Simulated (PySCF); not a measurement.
C3H8GeN2Si

```xyz
15

C     2.6704    1.1678    1.9024
C     1.8447    0.4204    1.4473
Ge    0.5192   -0.7130    0.6582
C    -1.3075    0.0736    0.6802
N    -1.7919    0.0207   -0.6766
Si   -0.6974   -0.1036   -1.9904
N     0.6662   -0.7487   -1.1433
H     3.3953    1.8129    2.3131
H     0.7087   -2.0974    1.2515
H    -1.2579    1.1061    1.0589
H    -1.9860   -0.4729    1.3457
H    -2.6936    0.4523   -0.7990
H    -0.3405    1.1762   -2.6245
H    -1.2320   -1.0793   -2.9416
H     1.4980   -1.0071   -1.6406
```

Geometry: GFN2-xTB.

The calculation used B3LYP/def2-SVPD, SCF density, gas phase (PySCF 2.14.0).

### What will maps of the electron density and electron localisation function show?

C–C (1.20 Å): ρ is about 2.8 e/Å³ halfway; the ELF peaks at about 0.85 between the atoms; a short, multiple covalent bond.
C–Ge (1.91 Å): the density is about 0.89 e/Å³ at the midpoint; the ELF peaks at about 0.95 in the valence shell of C, 0.7 Å from its nucleus, and is about 0.65 at the midpoint.

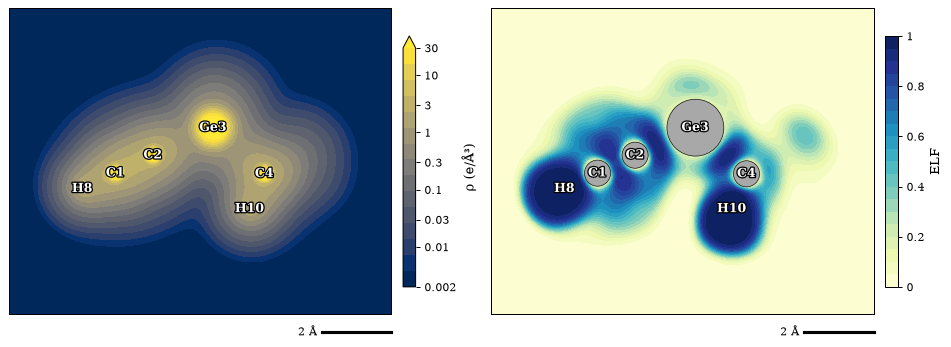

Computed electron density and electron localisation function on the plane of atoms C2, Ge3 and C4, in this order. Grey discs cover the atomic cores in the ELF map. 

Timing: the TDDFT B3LYP/def2-SVPD run behind this (15 atoms in its input) took 99 s on one thread of Arm Neoverse N1, with a peak memory of 1 GiB. The host was shared with other jobs, which can slow a run.
